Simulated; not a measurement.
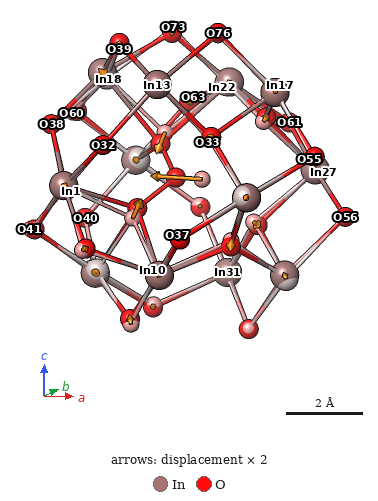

A relaxation of a defect cell of composition In₃₁O₄₉ (cell charge +1). The starting structure is drawn faded, the final one solid; orange arrows show the displacements, magnified 2 times.

The picture is a ball-and-stick view of the atoms within 5.0 Å of the atom that moves most (axes of the cell of the calculation (origin shifted)), seen slightly off an axis.

Method: DFT, PBEsol, PAW, plane waves. Set-up: plane-wave cutoff 420 eV; k-point mesh 1 × 1 × 1; mesh shifted by (0.25, 0.25, 0.25); collinear spin; atoms relaxed in a fixed cell; force threshold 0.03 eV/Å; at most 80 steps.

**Atoms of which element are displaced furthest, and by how much?**

Oxygen: up to 0.75 Å, against 0.20 Å for indium.

**Describe the change and its energy.**

The energy falls by 3.694 eV per cell of the calculation in 10 geometry steps. The largest force component goes from 1.3 to 0.012 eV/Å. An O atom moves most: 0.75 Å along −a. Largest moves by element: O 0.75 Å, In 0.20 Å. The cell stays as it was. Near-neighbour distances that change, for instance: O–O 2.140 → 1.360 Å, In–O 2.182 → 2.600 Å, In–O 2.234 → 2.602 Å, In–O 2.168 → 2.450 Å. New bonds form, among them: O–O (2.13 → 1.36 Å), O–O (2.14 → 1.36 Å). Bond angles that change, for instance: In–O–In 100.9° → 90.2°, In–O–In 99.9° → 89.2°, In–O–In 99.4° → 90.2°. The program noted that the starting moments weren't kept. The run may lie on a higher electronic state than the lowest, so the end point isn't shown to be the ground-state structure. The run took 44 s on 1 × NVIDIA GB300 Max-Q with 8 threads of Arm Neoverse-V2, peak memory 2.7 GiB.

Limits of the set-up: the cell is charged, on a uniform background, and energies carry no finite-size correction.
